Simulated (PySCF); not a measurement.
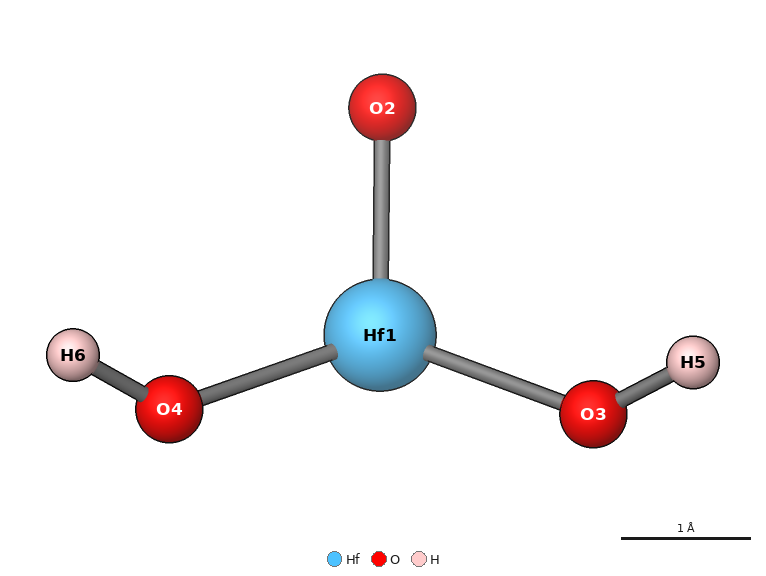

Atoms carry their numbers in the input. Charge 0, singlet. The geometry was computed by an optimisation with PBE0/def2-SVP with core potentials.

> What is the geometry at Hf1?

Hf1 has 3 neighbours (O2 at 1.77, O3 at 1.96, O4 at 1.96 Å); the arrangement is trigonal pyramidal.

> How are the neighbours of atom 3 arranged?

O3 has 2 neighbours (Hf1 at 1.96, H5 at 0.96 Å); the arrangement is bent.

The search tried a few shapes and spins; others may lie lower.

The calculation behind this (6 atoms in its input) took 30 s of wall time on 4 threads (processor not recorded).
